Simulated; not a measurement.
**Si₁₆O: molecular dynamics (part 3 of 3)**

Continued. System: Si₁₆O (defect cell, 17 atoms in the cell). Method: DFT LDA, scalar-relativistic, plane waves, PAW, PAW set soft_1, spin-polarised; cutoff 420 eV, 2×2×2 k-mesh, Fermi–Dirac smearing of 0.05 eV, collinear spins. It belongs to a series of runs on one base structure; here: dynamics from the start.

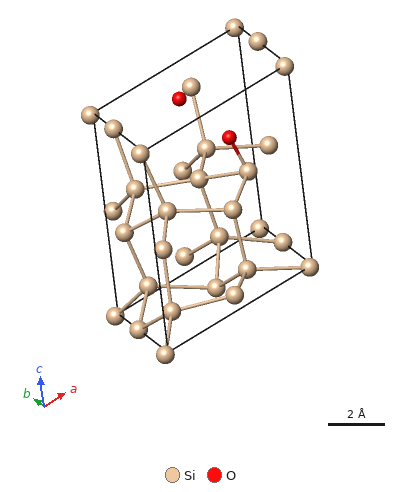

Figure 1. The geometry at step 131 of the log (ball-and-stick view of the cell of the calculation, seen slightly off an axis).

**Trajectory as extended XYZ, continued**
```
17
Lattice="0.0000 5.4300 5.4300 5.4300 0.0000 5.4300 5.4300 5.4300 0.0000" Properties=species:S:1:pos:R:3:forces:R:3 step=65 time_fs=65.0 energy=-10289.38623 temperature=521.3
Si   -0.1896   -0.1615    0.0367   -0.2768  -0.0509  -0.2602
Si    1.3333    1.1220    1.1828   -0.3792   1.3305  -0.7352
Si    2.6666    2.8253    0.1694   -1.1059  -0.3586  -0.5156
Si    3.9286    4.1047    1.5764    0.5856  -0.2841   0.6313
Si    2.6729    0.2249    2.6319    1.7517  -1.4618   0.8844
Si    4.2550    1.3632    3.9848   -1.1217   0.3896   0.4740
Si    5.6256    2.6903    2.6721   -0.7888   1.3753   0.3302
Si    6.8292    4.2674    4.0356    0.4131  -1.1086  -0.1534
Si    0.3411    2.7053    2.4855   -0.1277   0.4123   0.1378
Si    1.2319    3.8718    4.2987    0.8522   0.3506  -0.9919
Si    2.4323    5.4449    2.8459   -0.2598  -0.9411  -0.2470
Si    3.7331    7.0072    3.8720    0.4579  -0.4215   1.4264
Si    2.8379    2.6850    5.4976   -0.0507  -0.8707  -0.6169
Si    4.0302    3.9310    6.9756   -0.0966   1.1149   0.1072
Si    5.3380    5.6110    5.1039   -0.8549   0.3534   0.6370
Si    6.7131    6.7319    6.6721    0.5150  -0.1927  -0.6358
O     9.0452    8.4605    8.4929    0.4866   0.3632  -0.4722
17
Lattice="0.0000 5.4300 5.4300 5.4300 0.0000 5.4300 5.4300 5.4300 0.0000" Properties=species:S:1:pos:R:3:forces:R:3 step=82 time_fs=82.0 energy=-10289.53645 temperature=579.2
Si   -0.1399   -0.0775    0.0432   -1.0153  -1.3029  -0.4780
Si    1.3521    1.1143    1.1278    1.4595   1.2086   1.3198
Si    2.6131    2.8691    0.1443   -0.3387  -0.1730  -0.2754
Si    3.9965    4.1250    1.6088    0.1686  -0.5936  -0.2442
Si    2.8499    0.1852    2.7213   -0.9916  -0.8217  -1.2575
Si    4.1573    1.3820    4.0766    1.1620   0.9979  -0.1422
Si    5.6284    2.6771    2.6642   -0.9185   0.7038   0.4455
Si    6.8722    4.2379    3.9323   -0.2523  -0.6446   0.7485
Si    0.3153    2.7225    2.3747   -0.3839   1.1197   0.9074
Si    1.2639    3.9144    4.2731    0.2209  -0.6064  -0.8368
Si    2.3985    5.3348    2.8466    0.7165   0.7743  -0.3214
Si    3.7668    6.9516    3.9215   -0.7481   0.2990   0.5638
Si    2.9512    2.7474    5.4573   -1.8384  -0.6291   0.4342
Si    4.0945    4.0757    6.8775    0.7010   0.6124  -0.1121
Si    5.2507    5.5068    5.0865    0.6563   0.4940   0.9112
Si    6.7681    6.7153    6.6935    0.1813  -0.3188  -1.3470
O     9.1911    8.4748    8.5314    1.2207  -1.1196  -0.3159
17
Lattice="0.0000 5.4300 5.4300 5.4300 0.0000 5.4300 5.4300 5.4300 0.0000" Properties=species:S:1:pos:R:3:forces:R:3 step=98 time_fs=98.0 energy=-10290.15408 temperature=710.7
Si   -0.1542   -0.0904    0.0196    0.6157  -0.6454   0.3698
Si    1.4856    1.1448    1.1784   -0.6000   0.4000   0.7458
Si    2.5575    2.9223    0.1128    0.7506  -0.5687   0.7900
Si    4.0280    4.1171    1.6489   -0.2942  -0.1297  -1.0794
Si    2.9537    0.0937    2.7691   -1.5728   0.3973  -0.7963
Si    4.1240    1.4183    4.1266    1.7948   0.5662  -0.5637
Si    5.5940    2.7123    2.6577   -0.1547  -0.7193   0.0004
Si    6.9504    4.1440    3.8947   -1.4197   0.2659   0.7614
Si    0.2863    2.8445    2.2841   -0.4973   0.1645   1.5052
Si    1.3217    3.8870    4.2161   -0.6954  -0.2540  -0.5049
Si    2.4135    5.3273    2.8411    1.0249   1.1237  -0.1048
Si    3.7219    6.9488    4.0530   -0.5013   0.0390   0.0516
Si    2.9360    2.7471    5.4607   -1.3583   0.3594   1.3372
Si    4.1721    4.2662    6.8149    0.5155  -0.8758  -1.7172
Si    5.2561    5.4471    5.1290    1.4054   1.2211  -0.2026
Si    6.8400    6.6754    6.6335   -0.6836   0.2447  -0.4163
O     9.4012    8.3217    8.4917    1.6702  -1.5892  -0.1763
17
Lattice="0.0000 5.4300 5.4300 5.4300 0.0000 5.4300 5.4300 5.4300 0.0000" Properties=species:S:1:pos:R:3:forces:R:3 step=115 time_fs=115.0 energy=-10291.10795 temperature=1126.9
Si   -0.0687   -0.1194   -0.0290    0.3043   0.1236   0.9028
Si    1.5439    1.1734    1.2430   -1.2589   0.3514   0.3885
Si    2.5683    2.9491    0.1517    0.7581  -0.7817   0.7571
Si    4.0254    4.0796    1.6261    0.0714   0.7980  -1.0905
Si    2.9337    0.0159    2.7511    0.3525   0.8938  -0.4462
Si    4.2396    1.4653    4.1022   -0.4790  -0.3495   0.2511
Si    5.5481    2.6869    2.6375    0.8576  -0.5728  -0.2695
Si    6.9684    4.0795    3.9333   -1.5829   0.3823  -0.1611
Si    0.2876    2.9551    2.3411    1.9289  -0.6773  -0.4092
Si    1.3548    3.9251    4.1557    0.3189  -0.0708   0.1681
Si    2.4938    5.4128    2.8353    0.2189   0.2001  -0.3688
Si    3.6284    6.9486    4.1405    1.5314  -0.0592  -0.3551
Si    2.8840    2.7633    5.5774    0.0351   0.1144  -0.8313
Si    4.2930    4.3521    6.6378   -0.4992  -0.8021   0.2277
Si    5.3905    5.5021    5.1076    0.3717   1.2840  -1.3537
Si    6.8503    6.6400    6.5215   -0.4001   0.6403   1.2942
O     9.7721    7.9590    8.4391   -2.5287  -1.4747   1.2958
17
Lattice="0.0000 5.4300 5.4300 5.4300 0.0000 5.4300 5.4300 5.4300 0.0000" Properties=species:S:1:pos:R:3:forces:R:3 step=131 time_fs=131.0 energy=-10290.65718 temperature=699.9
Si    0.0277   -0.1270   -0.0228   -0.0295   0.8757   0.6820
Si    1.5105    1.2560    1.3235   -0.6094  -0.2225   0.3092
Si    2.6498    2.9269    0.2570   -0.3247  -0.3460  -1.0879
Si    4.0660    4.1234    1.5362    0.7354   0.6696   0.1619
Si    2.9344    0.0059    2.6985    0.7868   0.4665   0.0381
Si    4.3503    1.4725    4.1018   -1.8450  -0.9862   0.6187
Si    5.5550    2.5889    2.5637    0.5189   1.1136   0.1547
Si    6.9207    4.0646    3.9576   -0.0402  -0.1658  -0.5101
Si    0.3578    3.0044    2.4468   -2.1671  -2.0221  -0.8961
Si    1.3965    3.9847    4.1032    1.0686   0.0737   1.3567
Si    2.5453    5.4897    2.7783    0.0127  -0.6666  -0.0651
Si    3.6575    6.9083    4.2114    0.1596  -1.0457   1.5070
Si    2.8348    2.7722    5.6537    0.8380   0.1933  -2.0022
Si    4.3452    4.3365    6.4964    0.1147  -0.1698   1.2382
Si    5.5601    5.6597    5.0069   -1.3805  -0.8328  -0.4263
Si    6.8077    6.6697    6.5189    0.6113   0.6499   1.7872
O     9.8689    7.5451    8.4538    1.5504   2.4151  -2.8658
17
Lattice="0.0000 5.4300 5.4300 5.4300 0.0000 5.4300 5.4300 5.4300 0.0000" Properties=species:S:1:pos:R:3:forces:R:3 step=147 time_fs=147.0 energy=-10290.56076 temperature=650.0
Si    0.0909   -0.0482    0.0204    0.1415   0.1891   0.2248
Si    1.4064    1.3186    1.3875    1.4608  -0.4760   0.1122
Si    2.6890    2.8673    0.2448   -0.6511   0.5437  -1.0525
Si    4.1141    4.1993    1.4531    0.1792  -0.2684   0.6818
Si    2.9925    0.0025    2.6776   -0.1921   0.3797  -0.0342
Si    4.3300    1.4228    4.1553   -1.3551  -0.0204  -0.5688
Si    5.5817    2.5674    2.5404   -0.9989   1.5467   0.9809
Si    6.8665    4.0563    3.8945    1.1672  -0.5207  -0.2772
Si    0.2695    2.9358    2.5054    0.7437   1.3169  -0.8148
Si    1.5005    4.0188    4.1631   -1.2847   0.1681  -0.6338
Si    2.5343    5.5003    2.7329    1.2527  -0.6996   0.9560
Si    3.7578    6.8555    4.3157    0.7054  -0.3291  -2.4890
Si    2.8288    2.8535    5.5456    1.3847  -1.1527  -0.2885
Si    4.3698    4.3402    6.4516    0.4546   0.1690   1.0580
Si    5.6455    5.7158    4.9049   -0.5359  -0.6597   1.4766
Si    6.8455    6.7260    6.6223    0.3618   0.3801  -0.7523
O     9.9591    7.3527    8.2690   -2.8335  -0.5669   1.4206
17
Lattice="0.0000 5.4300 5.4300 5.4300 0.0000 5.4300 5.4300 5.4300 0.0000" Properties=species:S:1:pos:R:3:forces:R:3 step=164 time_fs=164.0 energy=-10290.87847 temperature=689.5
Si    0.1656    0.0119    0.0391   -0.8054   0.3096  -0.0739
Si    1.3734    1.3332    1.4847    2.2470  -0.5247  -0.6263
Si    2.6487    2.8355    0.1566    0.3101   0.3050  -0.4929
Si    4.1656    4.2113    1.4370   -0.5104  -0.6204  -0.0822
Si    3.0400   -0.0655    2.6306   -0.9422   0.9030   0.1937
Si    4.1521    1.4148    4.1551    0.8678  -0.7178  -0.9152
Si    5.5155    2.6194    2.5825   -0.7114   0.1488   0.1303
Si    6.8915    4.0230    3.7876    0.7873   0.1404   0.8371
Si    0.2003    2.9006    2.5200   -0.7401   0.1802   0.2674
Si    1.5362    4.0730    4.1584   -2.0477  -0.3234  -0.6683
Si    2.6188    5.4671    2.7610    0.8299  -0.6382  -0.0283
Si    3.8680    6.7934    4.2490   -0.9619  -0.1961   0.0710
Si    2.9210    2.8739    5.4305    0.2821  -0.8711   1.1195
Si    4.4352    4.3536    6.4944    0.2685  -0.2606   0.1276
Si    5.7054    5.7245    4.9728    0.2505  -1.1761   0.8393
Si    6.9120    6.7511    6.6517    0.2577   1.0818  -0.0972
O     9.7747    7.1970    8.1585    0.6181   2.2596  -0.6017
17
Lattice="0.0000 5.4300 5.4300 5.4300 0.0000 5.4300 5.4300 5.4300 0.0000" Properties=species:S:1:pos:R:3:forces:R:3 step=180 time_fs=180.0 energy=-10291.09619 temperature=763.7
Si    0.1681    0.0571    0.0171   -0.9016   0.2785   0.3658
Si    1.5149    1.3272    1.5029   -0.1964   0.3751  -1.1137
Si    2.6176    2.8550    0.0843    0.9703  -0.4605  -0.4061
Si    4.1429    4.1403    1.3976    0.1842  -0.0225  -0.8695
Si    3.0176   -0.0846    2.5281   -0.3396   0.6017   0.8251
Si    4.0648    1.3747    4.0647    1.4085  -1.0975  -0.2104
Si    5.3876    2.6562    2.6443    1.1972  -0.1492  -0.4082
Si    6.9834    4.0275    3.7591   -0.8079   0.0936   0.8709
Si    0.0894    2.8643    2.4872    1.2689   0.4348   0.0526
Si    1.4185    4.0923    4.1058   -0.2596  -1.2157   0.0158
Si    2.7932    5.3734    2.7820   -1.7261  -0.6083  -0.9489
Si    3.8743    6.7334    4.1450    0.5837   0.6268   0.9597
Si    3.0306    2.8166    5.4282   -1.6453   0.7946   0.2573
Si    4.4683    4.3693    6.4996    0.1982  -0.6900  -0.4233
Si    5.7818    5.6620    5.1254   -0.1337   0.0792  -0.9313
Si    6.9987    6.8552    6.6852    0.0726   0.1685   0.8923
O     9.6003    7.3351    8.0016    0.1267   0.7911   1.0720
```

This output came from the following input.

**Input**
```yaml
accuracy: low
crystal:
  lattice:
    - [0.0, 5.43, 5.43]
    - [5.43, 0.0, 5.43]
    - [5.43, 5.43, 0.0]
  atoms:
    - { symbol: Si, position: [-0.01619652, -0.00869412, -0.00873848] }
    - { symbol: Si, position: [0.09467119, 0.12286407, 0.12271143] }
    - { symbol: Si, position: [0.01437431, 0.0005664, 0.48259345] }
    - { symbol: Si, position: [0.12646039, 0.12577843, 0.61652898] }
    - { symbol: Si, position: [0.01434424, 0.48273784, 0.00048084] }
    - { symbol: Si, position: [0.12645931, 0.61656945, 0.12576779] }
    - { symbol: Si, position: [0.0014338, 0.49985946, 0.49985863] }
    - { symbol: Si, position: [0.13117577, 0.62178429, 0.62173245] }
    - { symbol: Si, position: [0.45349, 0.02568207, 0.02567135] }
    - { symbol: Si, position: [0.60934248, 0.13216592, 0.13222656] }
    - { symbol: Si, position: [0.49936932, -0.00902497, 0.50593365] }
    - { symbol: Si, position: [0.64116428, 0.07198659, 0.6527704] }
    - { symbol: Si, position: [0.49938157, 0.50587337, -0.00890449] }
    - { symbol: Si, position: [0.6412645, 0.65284766, 0.07189] }
    - { symbol: Si, position: [0.51422664, 0.48478453, 0.48491217] }
    - { symbol: Si, position: [0.62648623, 0.61505206, 0.61519936] }
    - { symbol: O, position: [0.77102889, 0.81168316, 0.81119902] }
magnetization:
  spin_polarized: true
basis:
  ecutwfc: 420.0
kpoints:
  mp_grid: { grid: [2, 2, 2] }
hamiltonian:
  xc: lda
  pseudopotentials: { kind: paw, paw: { folder: soft_1 } }
scf:
  occupations: { method: fermi_dirac, width: 0.05 }
  lower_state_search: "off"
md:
  timestep: 1
  n_steps: 180
  ensemble: nvt_langevin
  temperature: 600.0
  initial_velocities: maxwell_boltzmann
  seed: 833465
  friction: 0.01
```

Run as:
```bash
dft run input.yaml --threads 1 --pin off --max-ram 3072MiB --backend cpu --events-out ev --progress --plain --runs-dir out
```

**Summary**

- outcome: finished
- mean temperature over the second half: 788 K
- trajectory: 180 steps, 180 fs
- ensemble: nvt_langevin
- temperature in the input: 600.0 K
- time step: 1 fs
- electrons treated: 70
- potential energy (free energy of the electrons) (last step): −10291.0962 eV
- Fermi energy (last step): 6.502 eV
- net moment of the cell (last step): 0.00 μB
- integrated absolute moment (last step): 0.00 μB
- largest force (length of the vector) (last step): 2.062 eV/Å
- hardware: 1 thread of Intel Xeon (Sapphire Rapids), 192 GiB of memory available, shared host
- wall time: 16 min
- peak memory: 0.62 GiB

**Remarks**

The program warns: spin is on but no starting moments are given; the PAW datasets were made with another functional. The input asks for low accuracy. The k-point mesh may be coarse for a cell of this size, so the results may not be converged. So short a trajectory is not equilibrated. The logged temperature at the start can lie below the typed one, since it is counted over all degrees of freedom. The mean temperature stays far from the 600 K of the thermostat over the second half: the run isn't equilibrated.
